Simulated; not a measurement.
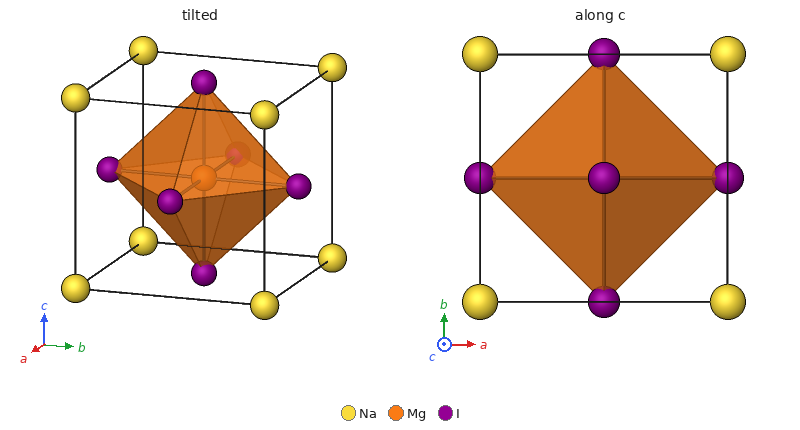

The image is a polyhedral drawing of a crystal, viewed slightly off an axis and along the c axis. The outline marks the conventional unit cell.

NaMgI3, space group P4/mmm (No. 123), a = 5.788 Å, b = 5.788 Å, c = 5.673 Å, α = 90.00°, β = 90.00°, γ = 90.00°. The structure was taken from a structure type filled with these elements by a generator (whether the compound takes this form wasn't checked). The cell was then strained or its atoms displaced on purpose. A calculation with the program used it as input.

This one geometry was computed with an electronic-structure code (DFT, plane waves, PAW) at three levels of theory: r2SCAN, HSE06 and PBE. It was relaxed with r2SCAN and then strained.

**How does the band gap change with the level of theory?**

PBE: a gap of 1.21 eV, indirect; r2SCAN: a gap of 1.82 eV, indirect; HSE06: a gap of 2.09 eV, indirect.

**Collect the results in a table.**

| level | cutoff (eV) | k-mesh of the run's cell | gap (eV) | pressure (GPa) |
| --- | --- | --- | --- | --- |
| r2SCAN | 500 | 4×4×4 | 1.82 | 0.5 |
| HSE06 | 420 | 4×4×4 | 2.09 | 0.3 |
| PBE | 420 | 4×4×4 | 1.21 | 0.7 |

Gaps are taken on the k-mesh, the band path or extra points of each run.

Wall times with 5 atoms in the input: PBE single point, 3.2 s; r2SCAN single point, 7.2 s; HSE06 single point, 1.9 min. They ran on 4 threads of Arm Neoverse V1. This isn't a like-for-like benchmark. The hosts were shared, so the times are rough. The program was a development build.
